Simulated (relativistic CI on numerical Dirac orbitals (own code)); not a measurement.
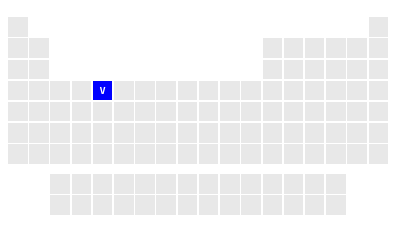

**Figure 1.** The place of vanadium in the periodic table.

**Relativistic CI calculation for V**

V. Level asked for: Dirac-Coulomb-Breit CI, KLI orbitals optimised for each configuration, model QED (radiative potential, 1s self-energy scaled to tabulated hydrogen-like ionisation energies), numerical settings as typed (relativistic CI on numerical Dirac orbitals, in-house).

**Input**
```
atom V  Z=23  charge=0  electrons=23
nucleus A=51  rms_radius_fm=3.6002
hamiltonian dirac-coulomb  breit=on  qed=on  c_scale=1
orbitals kli  potential=per-configuration
slater_scale 1
correlation none
mixing on
grid step=0.0125 r_max=149
scf mixing=0.4 start=green max_iterations=62 tolerance=2e-08 node_fill=0.05
configurations
  [Ar] 3d3 4s2 5s
end
```

Hardware: 1 CPU thread, shared host.

Launched within a batch (the task file carries these settings):
```bash
python <driver script> task.json out
```

The program writes its results to a structured record and prints no log; tables and figures of this report are taken from that record.

**Outcome**

- outcome: refused by the program

**What went wrong**

One thing in this input was made wrong on purpose: configuration. The program refused the input; the driver noted: configuration [Ar] 3d3 4s2 5s has 24 electrons, the ion has 23.
